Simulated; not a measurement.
# Calculations on BH$_{3}$O and related structures

Part 1: Relaxation

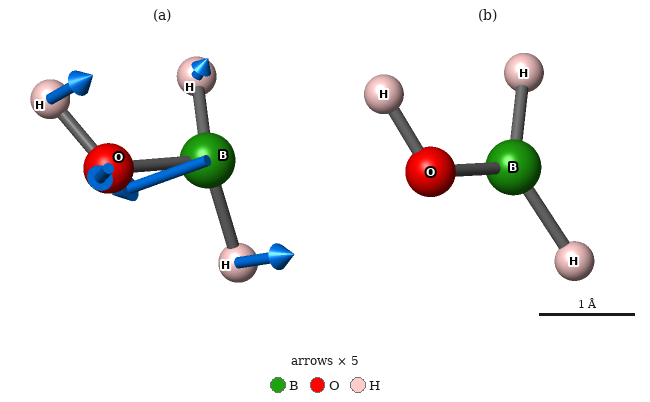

The structure of BH3O before (left) and after (right) a relaxation, at one scale. The blue arrows give the displacements, magnified 5 times.

Style: ball-and-stick. Shown from a free direction.

Theory: RKS PBE0-D4/def2-TZVP.

The input:
```yaml
crystal:
  periodic: [false, false, false]
  atoms:
    - {symbol: B, position_ang: [-0.468439, 0.281487, -0.465647]}
    - {symbol: O, position_ang: [0.593104, 0.332007, -1.429084]}
    - {symbol: H, position_ang: [-1.323298, -0.569648, -0.648526]}
    - {symbol: H, position_ang: [-0.917164, 1.374859, -0.169931]}
    - {symbol: H, position_ang: [0.536637, -0.390804, -2.051903]}
basis:
  gaussian: {orbitals: def2-TZVP}
hamiltonian: {xc: pbe0, dispersion: d4}
relax: {f_tol: 0.005, max_steps: 200}
```

### Summarise the run.

The largest move after the best rigid fit is that of B1, 0.26 Å. By element the largest moves are B 0.26 Å, H 0.17 Å, O 0.11 Å. Some distances before and after: B1–O2 1.434 → 1.348 Å, B1–H3 1.220 → 1.202 Å, O2–H5 0.956 → 0.961 Å. Among the angles between lasting bonds that change: H3–B1–H4 113.9° → 122.6°, O2–B1–H3 116.3° → 120.6°, O2–B1–H4 113.8° → 116.8°. After 7 geometry steps the energy has fallen by 70.0 kJ/mol. Largest force component: 4.3 eV/Å at the start, 0.00058 eV/Å at the end.

Part 2: Relaxation

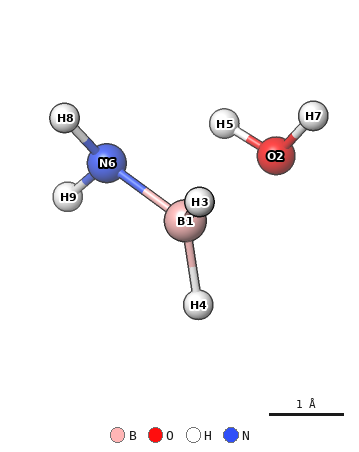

This is the input geometry for a relaxation of BNH$_{6}$O (started from a transition state, displaced along its imaginary mode). The picture is a ball-and-stick view, seen at a tilt.

Theory: RKS PBE0-D4/def2-TZVP.

Input
```yaml
crystal:
  periodic: [false, false, false]
  atoms:
    - {symbol: B, position_ang: [-0.672474, 0.123572, -0.176044]}
    - {symbol: O, position_ang: [0.787465, 0.515004, -1.020459]}
    - {symbol: H, position_ang: [-1.151183, -0.787694, -0.817639]}
    - {symbol: H, position_ang: [-1.290180, 1.156255, -0.162283]}
    - {symbol: H, position_ang: [1.121995, 0.188556, -0.286335]}
    - {symbol: N, position_ang: [0.098881, -0.251765, 1.043586]}
    - {symbol: H, position_ang: [0.933412, -0.105316, -1.746827]}
    - {symbol: H, position_ang: [0.099521, -1.210935, 1.336291]}
    - {symbol: H, position_ang: [0.072562, 0.372323, 1.829711]}
basis:
  gaussian: {orbitals: def2-TZVP}
hamiltonian: {xc: pbe0, dispersion: d4}
relax: {f_tol: 0.005, max_steps: 200}
```

> Where does the relaxation end?

The largest move after the best rigid fit is that of H4, 1.79 Å. By element the largest moves are H 1.79 Å, O 1.43 Å, B 0.94 Å, N 0.48 Å. Near-neighbour distances that change, for instance: B1–O2 1.731 → 3.704 Å, B1–N6 1.491 → 1.382 Å, O2–H5 0.870 → 0.961 Å, B1–H3 1.213 → 1.201 Å. Bond angles that change, for instance: B1–N6–H9 118.1° → 122.9°, H3–B1–H4 116.6° → 121.3°, H5–O2–H7 109.6° → 105.0°. After 70 accepted moves (82 points after the start) the energy has fallen by 0.894 eV. The largest force component goes from 7.4 to 0.00093 eV/Å. The line search rejected the trial steps at points 9, 13, 17, 22, 30, 36, 47, 51 and more of the run, counted from 0. The forces were under the threshold at step 75 (counted from 0), but the run went on from there. The run took of the order of 2.1 core-minutes on a shared host.

History of the run:

| step | E − E(0), eV | largest force component, eV/Å | note |
| --- | --- | --- | --- |
| 0 | 0.0000 | 7.3600 |  |
| 1 | -0.4923 | 0.9392 |  |
| 2 | -0.5130 | 0.8605 |  |
| 3 | -0.5621 | 0.4687 |  |
| 4 | -0.5622 | 0.5972 |  |
| 5 | -0.5853 | 0.4828 |  |
| 6 | -0.6043 | 0.3947 |  |
| 7 | -0.6246 | 0.3515 |  |
| 8 | -0.6345 | 0.8679 |  |
| 9 | -0.6182 | 1.9820 | rejected |
| 10 | -0.6906 | 0.4819 |  |
| 14 | -0.7661 | 0.2973 |  |
| 18 | -0.7921 | 0.2689 |  |
| 21 | -0.8070 | 0.0713 |  |
| 25 | -0.8102 | 0.3908 |  |
| 29 | -0.8159 | 0.0808 |  |
| 33 | -0.8183 | 0.0885 |  |
| 37 | -0.8193 | 0.0311 |  |
| 40 | -0.8198 | 0.0081 |  |
| 44 | -0.8211 | 0.0094 |  |
| 48 | -0.8232 | 0.0818 |  |
| 52 | -0.8309 | 0.1470 |  |
| 55 | -0.8503 | 0.2856 |  |
| 59 | -0.8744 | 0.0866 |  |
| 63 | -0.8894 | 0.2010 |  |
| 67 | -0.8937 | 0.0128 |  |
| 71 | -0.8940 | 0.0078 |  |
| 74 | -0.8930 | 0.2010 | rejected |
| 78 | -0.8941 | 0.0029 |  |
| 82 | -0.8941 | 0.0009 |  |

The structure at the end:

```xyz
9

B    -1.4792    0.2398    0.2989
O     1.9746   -0.2717   -0.9378
H    -1.4071    0.3260   -0.8966
H    -2.5226    0.3794    0.8716
H     1.8788    0.5572   -1.4140
N    -0.3295   -0.0260    1.0173
H     1.6318   -0.9428   -1.5338
H     0.5721   -0.1508    0.5747
H    -0.3189   -0.1109    2.0195
```

After the run, drawn alike:

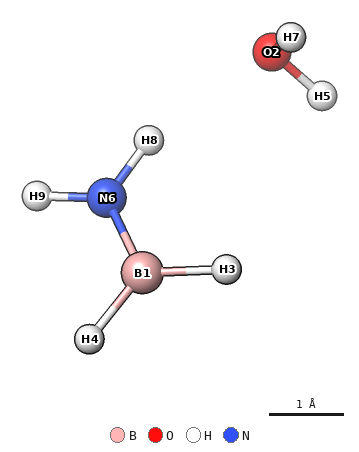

Part 3: Reaction

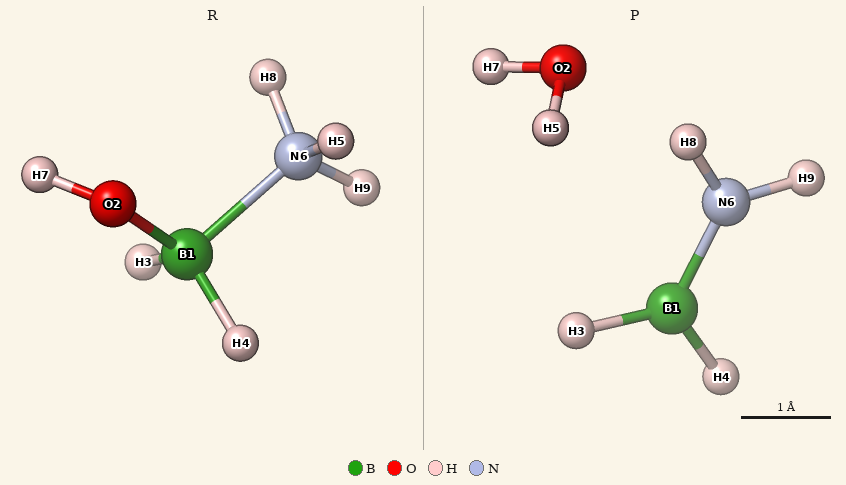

Reactant (R) and product (P) of one elementary step of BNH6O. A ball-and-stick model, seen at a tilt.

Stationary points at PBE0-D4/def2-TZVP, single-point energies with CCSD(T)/CBS (def2-TZVPP where no basis is named). The energies are electronic, without zero-point or thermal terms, and both ends are the minima reached downhill from the saddle, with any fragments still in contact. CCSD(T)/CBS stands for a frozen-core estimate: MP2 correlation extrapolated from def2-TZVPP and def2-QZVPP, CCSD(T) minus MP2 from the smaller set.

R:
```xyz
9

B    -0.4762    0.2367   -0.4824
O     0.5942    0.3036   -1.4349
H    -1.2826   -0.6654   -0.6390
H    -0.9858    1.3160   -0.2380
H     0.9985    0.5478    1.1428
N     0.2654   -0.1355    0.9782
H     0.5843   -0.4463   -2.0274
H     0.6951   -1.0549    0.9508
H    -0.3929   -0.1020    1.7500
```

P:
```xyz
9

B    -1.4781    0.2606    0.2869
O     1.9790   -0.2950   -0.9213
H    -1.3931    0.3559   -0.9071
H    -2.5246    0.4118    0.8509
H     1.9009    0.5394   -1.3911
N    -0.3397   -0.0295    1.0139
H     1.6314   -0.9554   -1.5263
H     0.5641   -0.1648    0.5788
H    -0.3401   -0.1231    2.0153
```

> Predict the saddle point between them and the barrier.

Counted by bonded pieces, R holds BH₆NO and P holds BH₄N + H₂O. From R over the saddle to P, a bond forms: O2–H5 (2.62 → 1.17 → 0.96 Å). Bonds break: B1–O2 (1.43 → 1.62 → 3.70 Å), H5–N6 (1.02 → 1.37 → 3.34 Å). Bonds that stay but change much: B1–N6 (1.68 → 1.56 → 1.38 Å). The saddle has one imaginary mode, 1185i cm⁻¹. With CCSD(T)/CBS the barrier is 25.2 kcal/mol from R and 18.0 kcal/mol from P, and P lies 7.2 kcal/mol above R.

Saddle geometry:

```xyz
9

B    -0.6380    0.1531   -0.2773
O     0.7314    0.5203   -1.0576
H    -1.1616   -0.7917   -0.8148
H    -1.2940    1.1524   -0.1602
H     1.0346    0.1078   -0.0109
N     0.1775   -0.2327    0.9966
H     0.9120   -0.0976   -1.7714
H     0.1342   -1.1938    1.3016
H     0.1038    0.3821    1.7941
```

The saddle point in the same view, with dashed sticks for the bonds that form or break:

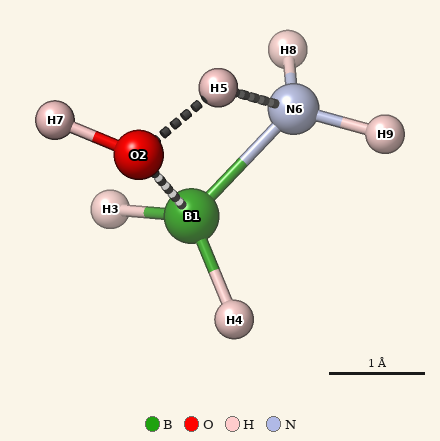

Part 4: Reaction

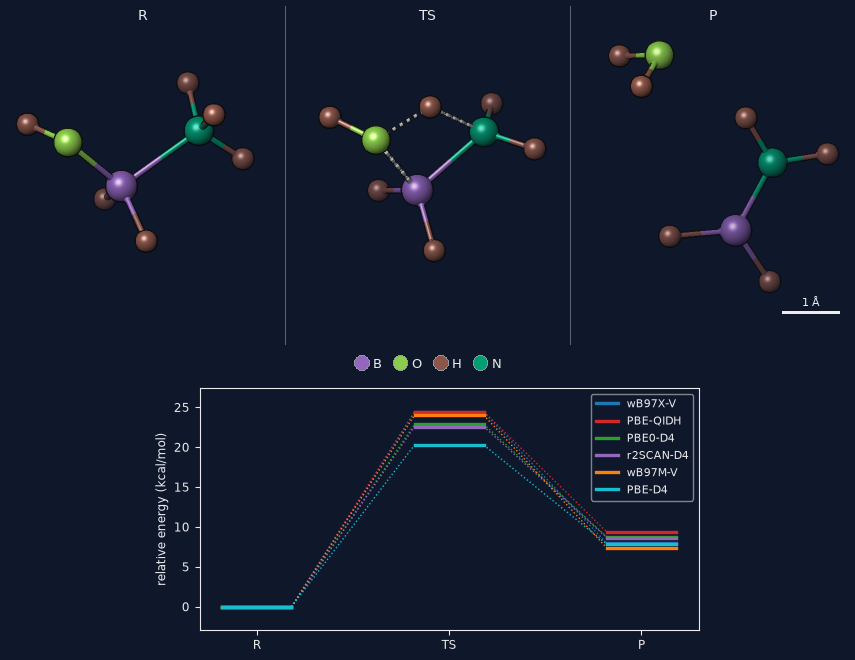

A reaction step of BNH6O, with its energy diagram. A ball-and-stick model, seen at a tilt. Dashed sticks mark bonds that form or break.

Stationary points at PBE0-D4/def2-TZVP, single-point energies with wB97X-V, PBE-QIDH, PBE0-D4, r2SCAN-D4, wB97M-V, PBE-D4 (def2-TZVPP where no basis is named). The energies are electronic, without zero-point or thermal terms, and both ends are the minima reached downhill from the saddle, with any fragments still in contact.

### Describe the step and its energetics.

Counted by bonded pieces, R holds BH₆NO and P holds BH₄N + H₂O. From R over the saddle to P, a bond forms: H–O (2.62 → 1.17 → 0.96 Å). Bonds break: B–O (1.43 → 1.62 → 3.70 Å), H–N (1.02 → 1.37 → 3.34 Å). Bonds that stay but change much: B–N (1.68 → 1.56 → 1.38 Å). The saddle has one imaginary mode, 1185i cm⁻¹. With wB97X-V the barrier is 24.4 kcal/mol from R and 16.5 kcal/mol from P, and P lies 8.0 kcal/mol above R.

```csv
level,barrier from R (kcal/mol),barrier from P (kcal/mol),P less R (kcal/mol)
wB97X-V,24.4,16.5,8.0
PBE-QIDH,24.5,15.1,9.4
PBE0-D4,22.9,14.1,8.8
r2SCAN-D4,22.6,13.9,8.7
wB97M-V,24.0,16.7,7.4
PBE-D4,20.3,12.4,7.9
```
